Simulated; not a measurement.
# Calculations on BH4Cl

Part 1: Relaxation

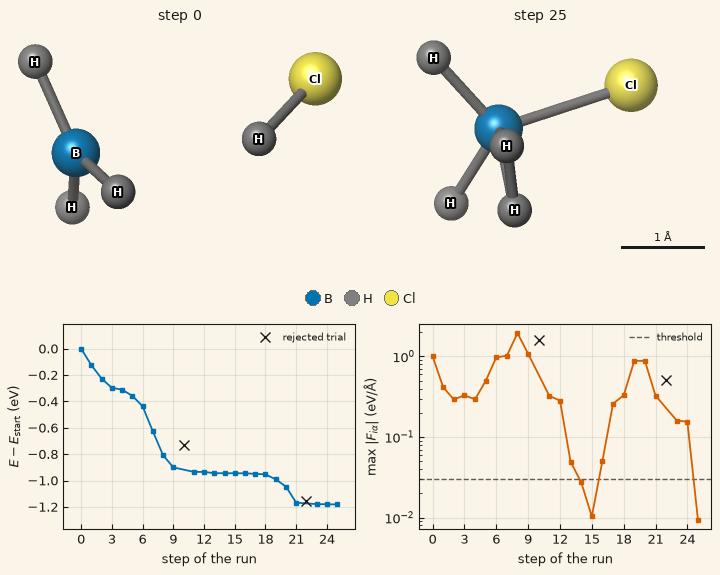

First and last geometry of a relaxation of BH₄Cl, with the history of the run. Style: ball-and-stick. Shown from a free direction.

The run was meant to prepare an end point of a later path (reaction) calculation, from a guessed geometry; whether the relaxed structure still is that end point isn't judged here.

Computed with RKS LDA/def2-SVPD. (no spin polarisation; force threshold 0.03 eV/Å; at most 50 steps)

Question: Read the history and describe the run.

Answer: It converged. The atom that moves furthest after the best rigid fit is an H atom (1.47 Å). Largest moves by element: H 1.47 Å, B 0.83 Å, Cl 0.75 Å. Among the contacts that change: B–Cl 3.048 → 1.799 Å, Cl–H 1.349 → 2.583 Å, H–H 1.858 → 0.890 Å, B–H 2.314 → 1.370 Å. New bonds form, among them: B–Cl (3.05 → 1.80 Å), B–H (2.31 → 1.37 Å). Bonds break, among them: Cl–H (1.35 → 2.58 Å). Bond angles that change, for instance: H–B–H 119.0° → 82.0°, H–B–H 121.9° → 111.4°, H–B–H 119.0° → 113.4°. After 23 accepted moves (25 points after the start) the energy has fallen by 1.181 eV. The largest force component goes from 1 to 0.0094 eV/Å. The line search rejected the trial steps at points 10, 22 of the run, counted from 0. The forces were under the threshold at step 14 (counted from 0), but the run went on from there. Cost: 27 s on 1 thread of Arm Neoverse V1 (shared host), peak memory 0.12 GiB.

Part 2: Relaxation

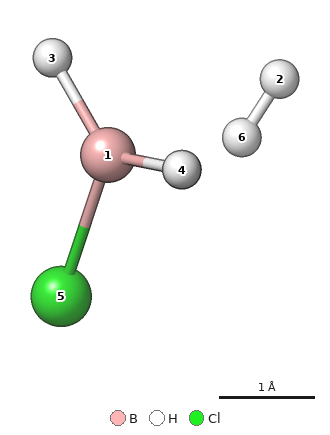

This is the input geometry for a relaxation of BH$_{4}$Cl. A ball-and-stick model, seen from a free direction.

The run was meant to prepare an end point of a later path (reaction) calculation, from a guessed geometry; whether the relaxed structure still is that end point isn't judged here.

These are results of an electronic-structure code, RKS LDA/def2-SVPD, not measurements.

Input file:
```yaml
crystal:
  periodic: [false, false, false]
  atoms:
    - { symbol: B, position_ang: [0.022227, -0.520392, -0.249456] }
    - { symbol: H, position_ang: [0.027865, 0.291678, 1.990724] }
    - { symbol: H, position_ang: [1.08153, 0.039982, -0.401436] }
    - { symbol: H, position_ang: [-1.07127, -0.026307, -0.397709] }
    - { symbol: Cl, position_ang: [0.076531, -2.314717, 0.016363] }
    - { symbol: H, position_ang: [-0.007983, -0.393944, 1.731214] }
basis:
  gaussian: { orbitals: def2-SVPD }
hamiltonian:
  xc: lda
relax:
  f_tol: 0.03
  max_steps: 50
```

Command:
```bash
dft run input.yaml --threads 1 --pin off --max-ram 2048MiB --backend cpu --events-out ev --progress --plain --runs-dir out
```

What does the optimiser find from here?

Over 14 geometry steps the energy falls by 43.7 kJ/mol. The largest force component goes from 1.9 to 0.025 eV/Å. H2 moves most after the best rigid fit: 0.80 Å. Largest moves by element: H 0.80 Å, B 0.42 Å, Cl 0.12 Å. Near-neighbour distances that change, for instance: B1–H2 2.383 → 1.371 Å, B1–H6 1.985 → 1.371 Å, H2–H6 0.734 → 0.889 Å, B1–Cl5 1.815 → 1.799 Å. New bonds form, among them: B1–H2 (2.38 → 1.37 Å), B1–H6 (1.98 → 1.37 Å). Bond angles that change, for instance: H3–B1–H4 126.0° → 111.5°.

Step by step:

| step | E − E(0), kJ/mol | largest force component, eV/Å |
| --- | --- | --- |
| 0 | 0.00 | 1.8908 |
| 1 | -6.33 | 1.0539 |
| 2 | -7.55 | 0.9745 |
| 3 | -11.46 | 0.6146 |
| 4 | -14.94 | 0.6445 |
| 5 | -17.29 | 0.4170 |
| 6 | -18.78 | 0.6525 |
| 7 | -21.67 | 0.5469 |
| 8 | -27.53 | 0.6202 |
| 9 | -36.03 | 0.6352 |
| 10 | -39.48 | 0.6657 |
| 11 | -42.71 | 0.3786 |
| 12 | -43.04 | 0.1850 |
| 13 | -43.67 | 0.0390 |
| 14 | -43.69 | 0.0249 |

The structure at the end:

```xyz
6

B     0.0263   -0.5102    0.1670
H     0.4272   -0.0969    1.4110
H     0.9924    0.1522   -0.1814
H    -1.0220   -0.0022   -0.2024
Cl    0.1643   -2.3027    0.0942
H    -0.4592   -0.1640    1.4012
```

After the run, drawn alike:

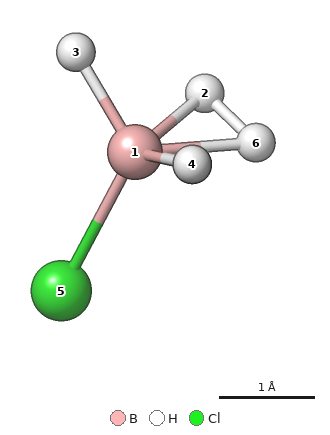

Part 3: Path

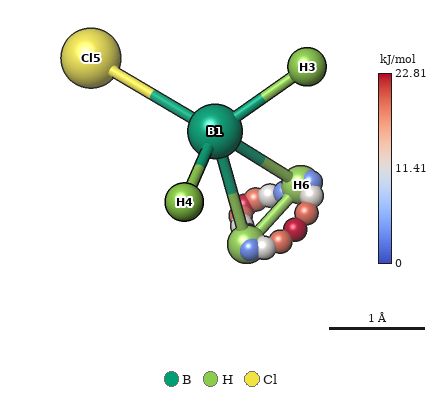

A nudged-elastic-band calculation for BH4Cl. Images are numbered from 0 (start) to 8 (end). The start is drawn whole; smaller spheres mark the moving atoms (H) in the later images, joined by lines and coloured by the energy of the image relative to the start. A ball-and-stick model, seen from a free direction.

All numbers below come from RKS LDA/def2-SVPD. Settings: 7 movable images; climbing image; force threshold 0.05 eV/Å; iteration limit 60; starting path through a guess of the saddle point.

> Describe the path and its energy.

No bond forms or breaks between the ends. Among the angles between lasting bonds that change up to the highest image: H–B–H 82.0° → 106.9°, Cl–B–H 108.4° → 85.3°. The two ends have the same energy, and the highest point, image 4, lies 22.8 kJ/mol above the start. The band converged in 12 iterations, with a climbing image at the top.
